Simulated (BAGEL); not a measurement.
# CH5AlO (SMILES [CH3][AlH][OH]): B3LYP/6-31G(d) (density fitting with qzvpp-jkfit, spherical functions)

What is the energy change on altering one bond length of CH5AlO at B3LYP/6-31G* (density fitting with qzvpp-jkfit, spherical functions)? 

Program for the calculation: BAGEL 1.2.2.

27 further runs of the same task are left out: 2 that didn't finish, 25 set aside as unsound or not needed.

### Step 1. The molecule

CH5AlO: 8 atoms, total charge 0, spin state singlet. As SMILES, `[CH3][AlH][OH]`. The shape is that of a PBE0-D4/def2-TZVP optimisation. This is one conformer, not always the lowest.

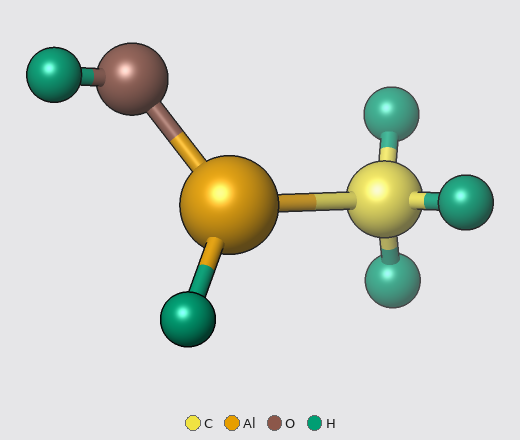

Viewed from a chosen angle; carbon yellow, aluminium amber, oxygen brown, hydrogen teal.

### Step 2. The energy at B3LYP/6-31G(d) (density fitting with qzvpp-jkfit, spherical functions)

The input, job.json:

```json
{ "bagel": [

{
  "title": "molecule",
  "basis": "6-31gs.json",
  "df_basis": "qzvpp-jkfit",
  "angstrom": true,
  "geometry": [
    { "atom": "C", "xyz": [   -0.777900,    0.982200,   -0.070900 ] },
    { "atom": "Al", "xyz": [    0.579700,   -0.394200,   -0.239900 ] },
    { "atom": "O", "xyz": [    0.544600,   -1.676400,    0.876800 ] },
    { "atom": "H", "xyz": [   -0.325100,    1.954500,    0.149300 ] },
    { "atom": "H", "xyz": [   -1.491400,    0.755400,    0.724300 ] },
    { "atom": "H", "xyz": [   -1.335700,    1.105000,   -1.004800 ] },
    { "atom": "H", "xyz": [    1.716800,   -0.394500,   -1.350200 ] },
    { "atom": "H", "xyz": [    1.181200,   -2.389100,    0.859500 ] }
  ]
},
{ "title": "ks", "xc_func": "b3lyp" },
{ "title": "print", "file": "orbitals.molden", "orbitals": true }

]}
```

The basis set 6-31G* is read from a file made from the Basis Set Exchange's data (not shown).

The run is started by

```bash
$ BAGEL_NUM_THREADS=1 BAGEL job.json > job.out
```

The log of the run:

```text
* using 1 threads per process

  ===============================================================
  ===============================================================

  *** Geometry ***

  { "atom" : "C", "xyz" : [     -1.470018,      1.856089,     -0.133982 ] },
  { "atom" : "Al", "xyz" : [      1.095474,     -0.744930,     -0.453345 ] },
  { "atom" : "O", "xyz" : [      1.029145,     -3.167937,      1.656912 ] },
  { "atom" : "H", "xyz" : [     -0.614350,      3.693470,      0.282136 ] },
  { "atom" : "H", "xyz" : [     -2.818338,      1.427499,      1.368729 ] },
  { "atom" : "H", "xyz" : [     -2.524107,      2.088147,     -1.898797 ] },
  { "atom" : "H", "xyz" : [      3.244282,     -0.745497,     -2.551508 ] },
  { "atom" : "H", "xyz" : [      2.232144,     -4.514745,      1.624220 ] },

  Number of auxiliary basis functions:      370

  Since a DF basis is specified, we compute 2- and 3-index integrals:
    o Being stored without compression. Storage requirement is 0.009 GB

  Number of basis functions:       56
  Number of electrons      :       32

    * METHOD: MOLECULE                             0.12

  *** Kohn-Sham DFT ***

    * Removing 13129 points whose weight is below 1.00e-10
    * Grid points: 106119

  === Nuclear Repulsion ===
    98.9765195895

       - DIIS with orbital gradients will be used.

  === KS iteration (b3lyp / 6-31gs.json) ===
      0       -339.82396632          0.15911776           0.21
      1       -329.85976116          0.11847287           0.21
      2       -309.79913137          0.21330398           0.21
      3       -337.72907091          0.18886843           0.21
      4       -343.11106585          0.16860423           0.21
      5       -343.87951648          0.16780202           0.21
      6       -343.83273372          0.16775773           0.21
      7       -313.07019757          0.15569139           0.21
      8       -340.93449292          0.12074323           0.21
      9       -358.65053764          0.02796590           0.21
     10       -358.70208448          0.02095116           0.21
     11       -358.76409798          0.01419626           0.21
     12       -358.77442630          0.01207935           0.21
     13       -358.81050154          0.00481363           0.20
     14       -358.81536655          0.00066286           0.20
     15       -358.81546982          0.00011868           0.20
     16       -358.81547252          0.00002016           0.21
     17       -358.81547260          0.00000956           0.21
     18       -358.81547261          0.00000275           0.20
     19       -358.81547262          0.00000118           0.21
     20       -358.81547262          0.00000017           0.20
     21       -358.81547262          0.00000002           0.20
     22       -358.81547262          0.00000001           0.20
    * SCF iteration converged.

    * Permanent dipole moment:
           (   -0.213690,     0.069328,     0.146564) a.u.

    * METHOD: KS                                   5.22

    * METHOD: PRINT                                0.01

  ===============================================================
```

Run time: 5.7 s. Hardware: 1 thread of Arm Neoverse V1, shared host; peak memory 0.3 GiB.

### Step 3. The distorted shape

The input, job.json:

```json
{ "bagel": [

{
  "title": "molecule",
  "basis": "6-31gs.json",
  "df_basis": "qzvpp-jkfit",
  "angstrom": true,
  "geometry": [
    { "atom": "C", "xyz": [      -0.845830,       0.836333,      -0.103935 ] },
    { "atom": "Al", "xyz": [       0.511770,      -0.540067,      -0.272935 ] },
    { "atom": "O", "xyz": [       0.476670,      -1.822267,       0.843765 ] },
    { "atom": "H", "xyz": [      -0.325100,       1.954500,       0.149300 ] },
    { "atom": "H", "xyz": [      -1.559330,       0.609533,       0.691265 ] },
    { "atom": "H", "xyz": [      -1.403630,       0.959133,      -1.037835 ] },
    { "atom": "H", "xyz": [       1.648870,      -0.540367,      -1.383235 ] },
    { "atom": "H", "xyz": [       1.113270,      -2.534967,       0.826465 ] }
  ]
},

{ "title": "ks", "xc_func": "b3lyp" },

{ "title": "print", "file": "orbitals.molden", "orbitals": true }

]}
```

The basis set 6-31G* is read from a file made from the Basis Set Exchange's data (not shown).

The run is started by

```bash
$ BAGEL_NUM_THREADS=1 BAGEL job.json > job.out
```

The log of the run:

```text
* using 1 threads per process

  ===============================================================
  ===============================================================

  *** Geometry ***

  { "atom" : "C", "xyz" : [     -1.598387,      1.580440,     -0.196409 ] },
  { "atom" : "Al", "xyz" : [      0.967105,     -1.020579,     -0.515772 ] },
  { "atom" : "O", "xyz" : [      0.900776,     -3.443586,      1.594485 ] },
  { "atom" : "H", "xyz" : [     -0.614350,      3.693470,      0.282136 ] },
  { "atom" : "H", "xyz" : [     -2.946707,      1.151850,      1.306302 ] },
  { "atom" : "H", "xyz" : [     -2.652476,      1.812499,     -1.961224 ] },
  { "atom" : "H", "xyz" : [      3.115913,     -1.021146,     -2.613935 ] },
  { "atom" : "H", "xyz" : [      2.103775,     -4.790393,      1.561793 ] },

  Number of auxiliary basis functions:      370

  Since a DF basis is specified, we compute 2- and 3-index integrals:
    o Being stored without compression. Storage requirement is 0.009 GB

  Number of basis functions:       56
  Number of electrons      :       32

    * METHOD: MOLECULE                             0.12

  *** Kohn-Sham DFT ***

    * Removing 12908 points whose weight is below 1.00e-10
    * Grid points: 106340

  === Nuclear Repulsion ===
    98.3961861291

       - DIIS with orbital gradients will be used.

  === KS iteration (b3lyp / 6-31gs.json) ===
      0       -338.83910186          0.16348415           0.22
      1       -328.55292865          0.12705340           0.21
      2       -309.87888556          0.21213169           0.21
      3       -338.97785598          0.18587681           0.21
      4       -345.48695604          0.15442132           0.21
      5       -347.51290466          0.15160618           0.21
      6       -348.02696350          0.15367853           0.21
      7       -314.04687338          0.15177921           0.20
      8       -343.00931533          0.14285447           0.20
      9       -354.63769353          0.12689899           0.21
     10       -349.96621504          0.14357584           0.21
     11       -351.06157734          0.13538516           0.21
     12       -349.51196964          0.14670429           0.21
     13       -315.90020745          0.14621788           0.21
     14       -341.28158234          0.17594721           0.20
     15       -345.15318801          0.18631998           0.21
     16       -345.86159084          0.18361455           0.21
     17       -343.62781821          0.18367671           0.21
     18       -342.47621415          0.16625084           0.20
     19       -312.32092189          0.15407883           0.20
     20       -354.36323901          0.12555522           0.20
     21       -354.65104269          0.11827569           0.20
     22       -350.56191250          0.13815685           0.20
     23       -346.21114622          0.17690140           0.20
     24       -343.88910148          0.17769922           0.20
     25       -318.31599709          0.15158469           0.21
     26       -346.55578845          0.17937351           0.21
     27       -349.30381457          0.14522914           0.21
     28       -348.02093094          0.16068544           0.20
     29       -347.99198712          0.16226002           0.20
     30       -345.79724541          0.18793204           0.21
     31       -315.15212256          0.14553282           0.21
     32       -342.36618395          0.19398883           0.21
     33       -347.36745055          0.16692122           0.21
     34       -347.74924674          0.16142765           0.20
     35       -346.04118613          0.17455593           0.20
     36       -338.87504911          0.15959770           0.21
     37       -312.31011880          0.15449972           0.20
     38       -345.59308801          0.16721084           0.21
     39       -347.54536010          0.16346979           0.20
     40       -358.28508198          0.04696360           0.20
     41       -356.98112943          0.08355191           0.20
     42       -358.09339829          0.05212477           0.21
     43       -357.71868731          0.07157294           0.21
     44       -358.79640662          0.00518575           0.21
     45       -358.80284092          0.00226107           0.21
     46       -358.80387233          0.00075703           0.21
     47       -358.80400231          0.00007070           0.21
     48       -358.80400366          0.00001299           0.20
     49       -358.80400371          0.00000195           0.21
     50       -358.80400372          0.00000110           0.20
     51       -358.80400372          0.00000054           0.20
     52       -358.80400372          0.00000010           0.20
     53       -358.80400372          0.00000002           0.20
     54       -358.80400372          0.00000002           0.20
     55       -358.80400372          0.00000000           0.20
    * SCF iteration converged.

    * Permanent dipole moment:
           (   -0.192511,     0.114356,     0.156410) a.u.

    * METHOD: KS                                  11.97

    * METHOD: PRINT                                0.01

  ===============================================================
```

Wall time 12 s (1 thread of Arm Neoverse V1, shared host); peak memory 0.3 GiB.

### Step 4. Summary of results

At B3LYP/6-31G* (density fitting with qzvpp-jkfit, spherical functions):

| quantity | value |
| --- | --- |
| first shape: total energy | -358.81547 Eh |
| first shape: dipole moment | 0.68 D |
| first shape: HOMO energy | -7.56 eV |
| first shape: LUMO energy | -0.46 eV |
| first shape: HOMO–LUMO gap | 7.10 eV |
| distorted shape: total energy | -358.80400 Eh |
| distorted shape: dipole moment | 0.69 D |
| distorted shape: HOMO energy | -7.59 eV |
| distorted shape: LUMO energy | -0.48 eV |
| distorted shape: HOMO–LUMO gap | 7.11 eV |
| energy change with the C1–H4 bond stretched from 1.095 to 1.259 Å | 0.312 eV |

**Reading.** With the C1–H4 bond stretched from 1.095 to 1.259 Å the energy rises by 0.31 eV (30.1 kJ/mol). The first shape isn't relaxed at this level, so the change isn't measured from a minimum.
